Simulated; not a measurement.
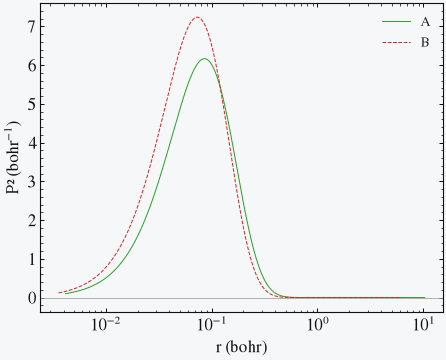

Two nuclei with the same 10 electrons, [Ne], were computed: Mg²⁺; Si⁴⁺. The calculation used the in-house radial solver at this level: non-relativistic Kohn-Sham, exchange-only LDA, spin-unpolarised, spherical densities, point nucleus.

The plot shows P² of the 1s orbital in both runs.

Q: Assign A and B.

Answer: A is Mg²⁺ (⟨r⟩ = 0.131 bohr, eigenvalue −1269 eV); B is Si⁴⁺ (⟨r⟩ = 0.112 bohr, eigenvalue −1826 eV). The larger nuclear charge pulls the orbital in.

Of two timed runs behind this, the shorter took 0.51 s of wall time and the longer 0.54 s, on one thread (processor not recorded).
